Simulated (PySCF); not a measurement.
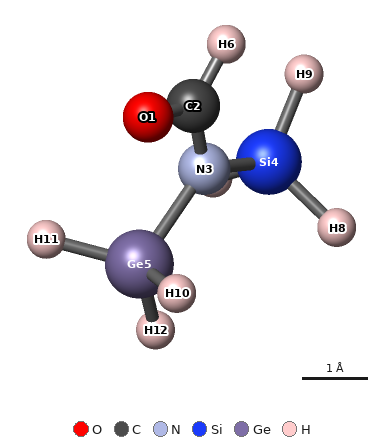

*The structure as given in the input (ball-and-stick view, seen at a tilt; atoms are numbered from 1 in the order of the input). Sticks mark near contacts.*

**Run report: CH$_{7}$GeNOSi, NMR shielding calculation**

System: CH$_{7}$GeNOSi, SMILES O=C[N]([SiH3])[GeH3].
Method: GIAO PBE0/pcSseg-1 NMR shielding, non-relativistic, gas phase (PySCF 2.14.0).

The geometry comes from this level: GFN2-xTB. It belongs to a series of runs on one base structure; here: PBE0/pcSseg-1; aux def2-qzvpp-jkfit. Figures and captions count atoms from 1; the log counts them from 0 in places.

## Input
```
{"job": {"kind": "nmr", "xc": "PBE0", "basis": "pcSseg-1", "pop": false, "scf": {"aux": "def2-qzvpp-jkfit"}}, "charge": 0, "multiplicity": 1}
O      0.817159     1.562817     1.514312
C     -0.183346     1.200059     0.927115
N     -0.150434     0.157255     0.098727
Si    -1.499971    -0.439935    -0.831439
Ge     1.627768    -0.473123     0.122953
H     -1.151496     1.706065     1.048926
H     -1.710558    -1.835564    -0.445643
H     -1.143205    -0.314024    -2.245831
H     -2.631328     0.412065    -0.471403
H      2.515941     0.587636    -0.426155
H      1.961793    -0.920930     1.502441
H      1.548875    -1.643006    -0.820030
```

The first line tells a small driver script what to run in PySCF; the rest is the geometry in Å.

Hardware: 1 CPU thread, shared host.

Run as:
```bash
OMP_NUM_THREADS=1 python <driver script> task.json out
```

## Log
```
final grid: 95976 points
cycle   1  E = -2537.8258937749  dE = -5.469e-02  |g| = 1.147e+00  |ddm| = 3.227e+00
cycle   2  E = -2537.3431039267  dE =  4.828e-01  |g| = 1.888e+00  |ddm| = 2.104e+00
cycle   3  E = -2537.9428658848  dE = -5.998e-01  |g| = 4.743e-01  |ddm| = 1.774e+00
cycle   4  E = -2537.9809847021  dE = -3.812e-02  |g| = 1.121e-01  |ddm| = 3.426e-01
cycle   5  E = -2537.9826808136  dE = -1.696e-03  |g| = 5.045e-02  |ddm| = 9.862e-02
cycle   6  E = -2537.9831677539  dE = -4.869e-04  |g| = 8.096e-03  |ddm| = 3.821e-02
cycle   7  E = -2537.9831781873  dE = -1.043e-05  |g| = 1.274e-03  |ddm| = 6.577e-03
cycle   8  E = -2537.9831785065  dE = -3.192e-07  |g| = 4.297e-04  |ddm| = 1.357e-03
cycle   9  E = -2537.9831785530  dE = -4.651e-08  |g| = 9.823e-05  |ddm| = 5.320e-04
cycle  10  E = -2537.9831785554  dE = -2.481e-09  |g| = 1.642e-05  |ddm| = 1.217e-04
cycle  11  E = -2537.9831785555  dE = -7.412e-11  |g| = 5.288e-06  |ddm| = 2.511e-05
converged SCF energy = -2537.9831785555

GIAO shielding tensors (ppm)
atom      isotropic    diamagn.    paramagn.     s11        s22        s33       span
  0 O     -123.507     402.420    -525.927   -364.327   -247.723    241.529    605.856
  1 C       13.816     246.740    -232.924    -70.235     21.042     90.639    160.874
  2 N      150.142     335.728    -185.586     39.177    176.557    234.692    195.515
  3 Si     406.705     881.079    -474.374    375.268    392.189    452.658     77.390
  4 Ge    1514.715    2756.321   -1241.606   1390.102   1523.840   1630.202    240.100
  5 H       23.460      29.070      -5.611     19.756     23.605     27.018      7.261
  6 H       27.000      29.752      -2.752     23.125     25.516     32.359      9.234
  7 H       27.000      29.746      -2.746     23.100     25.506     32.395      9.295
  8 H       26.779      29.878      -3.099     23.807     25.309     31.220      7.413
  9 H       27.057      29.293      -2.235     20.448     21.961     38.763     18.315
 10 H       27.019      29.249      -2.229     20.376     21.981     38.700     18.324
 11 H       27.549      29.927      -2.378     20.730     23.707     38.212     17.482
```

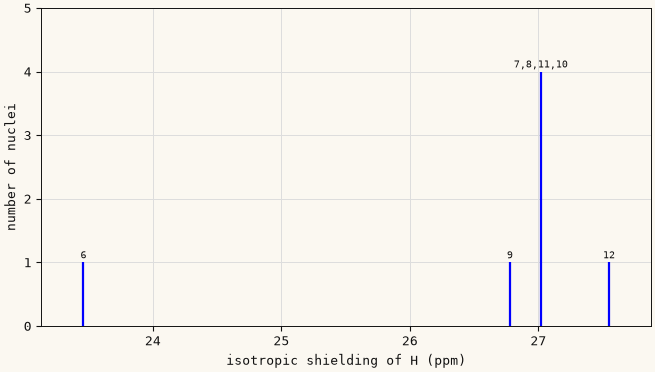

*Isotropic shieldings of the hydrogen nuclei in this fixed geometry, labelled by atom number; shielding grows to the right, so chemical shift grows to the left.*

The least shielded is H6 (23.5 ppm), the most shielded H12 (27.5 ppm).

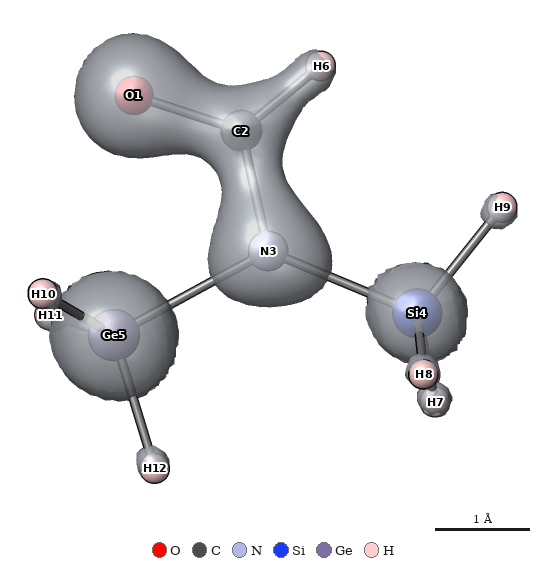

*Isosurface of the electron density at 1.5 e/Å³ (grey), seen at a tilt.*

At this value the surface falls into nine separate pieces. It is pinched off along the Si–N (1.74 Å) and Ge–N (1.89 Å) contacts. On the grid the lowest density along these lines, outside the cores, is 2.8 e/Å³ (C–O, 1.22 Å), 2.3 e/Å³ (C–N, 1.33 Å), 0.84 e/Å³ (Si–N, 1.74 Å) and 0.83 e/Å³ (Ge–N, 1.89 Å).

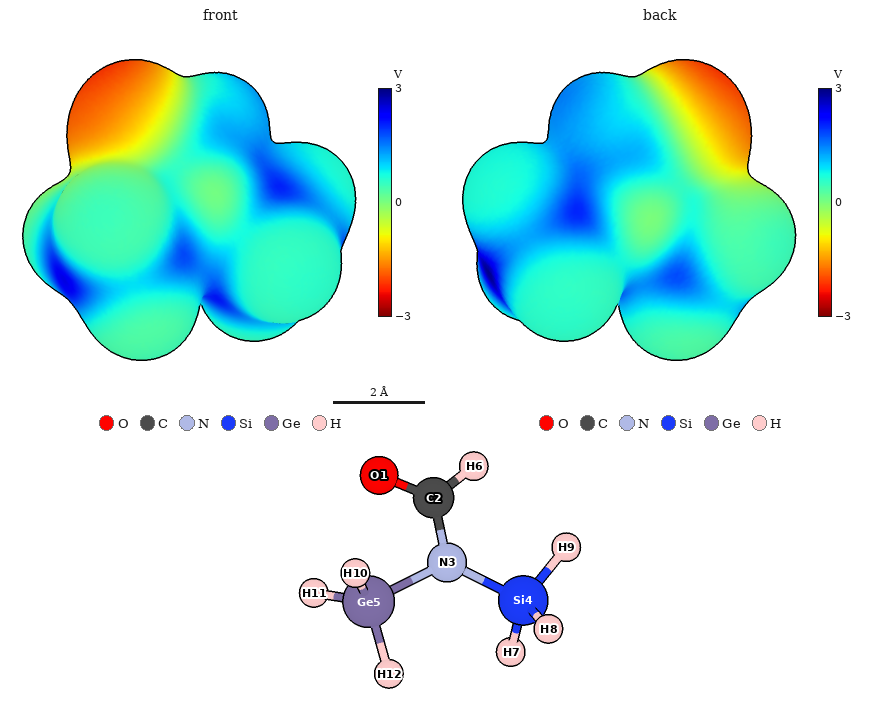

*The electrostatic potential painted on the density surface at 0.004 e/bohr³, seen at a tilt and from behind; red is negative and blue positive. The bare structure is drawn below in the same view.*

Its dipole moment is 2.79 D.

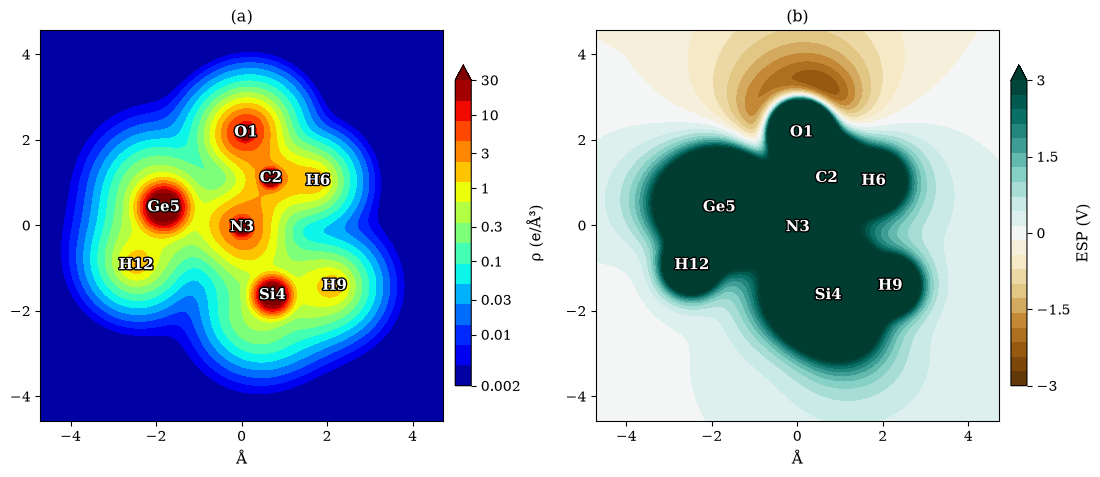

*(a) electron density; (b) electrostatic potential on the plane of atoms O1, C2 and N3.*

Atoms in the plane: O, C, N, Si, Ge and H. C–N (1.33 Å): ρ is about 2.4 e/Å³ halfway. Ge–N (1.89 Å): ρ is about 0.86 e/Å³ halfway. C–H (1.10 Å): ρ is about 2 e/Å³ halfway.

## Results in brief

```json
{"quantity": "outcome", "value": "converged"}
{"quantity": "total energy", "value": "−2537.983179 hartree"}
{"quantity": "HOMO", "value": "−7.82 eV"}
{"quantity": "LUMO", "value": "0.07 eV"}
{"quantity": "dipole moment", "value": "2.79 D"}
{"quantity": "isotropic shielding, O", "value": "−123.5 ppm"}
{"quantity": "isotropic shielding, C", "value": "13.8 ppm"}
{"quantity": "isotropic shielding, N", "value": "150.1 ppm"}
{"quantity": "isotropic shielding, Si", "value": "406.7 ppm"}
{"quantity": "isotropic shielding, Ge", "value": "1514.7 ppm"}
{"quantity": "wall time", "value": "19 s"}
{"quantity": "peak memory", "value": "0.66 GiB"}
```

Settings chosen away from the usual ones: PBE0/pcSseg-1; aux def2-qzvpp-jkfit. Spin–orbit coupling is left out, which matters for the heavy atoms.

Hardware used: one thread of Arm Neoverse V1. The machine was shared with other jobs.
